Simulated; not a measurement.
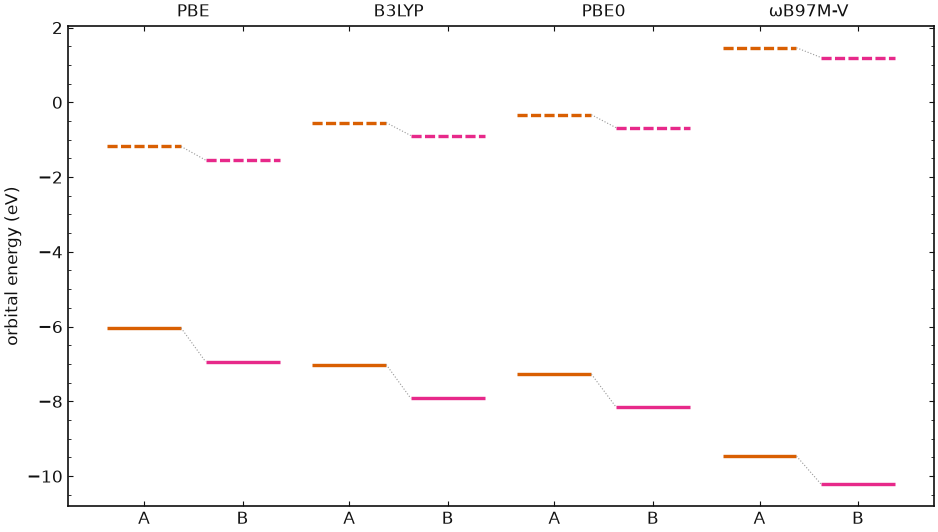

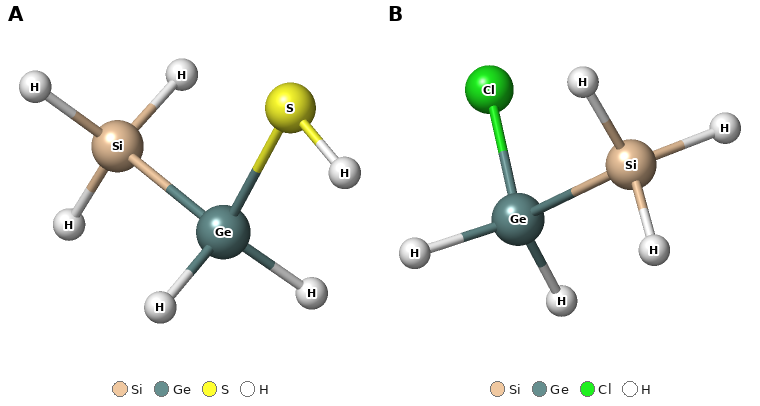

One change: A, GeSiH₆S (SMILES [SiH3][GeH2][SH]), becomes B, GeSiH₅Cl (SMILES [SiH3][GeH2][Cl]). SH on Ge is replaced by Cl. HOMO (solid) and LUMO (dashed) computed in def2-TZVPP at PBE0-D4/def2-TZVP geometries, both minima by their frequencies, gas phase. Empty levels above zero depend strongly on the basis.

**What does the change do to HOMO and LUMO?**

PBE: the HOMO falls by 0.91 eV, the LUMO falls by 0.37 eV, and the separation goes from 4.86 to 5.39 eV. B3LYP: the HOMO falls by 0.91 eV, the LUMO falls by 0.35 eV, and the separation goes from 6.47 to 7.03 eV. PBE0: the HOMO falls by 0.88 eV, the LUMO falls by 0.35 eV, and the separation goes from 6.94 to 7.47 eV. ωB97M-V: the HOMO falls by 0.75 eV, the LUMO falls by 0.26 eV, and the separation goes from 10.92 to 11.41 eV.

**Do the functionals agree on the effect?**

They agree on the direction for both levels; the HOMO shift lies between −0.91 and −0.75 eV and the LUMO shift between −0.37 and −0.26 eV, while the separations themselves differ by up to 6.1 eV between functionals.
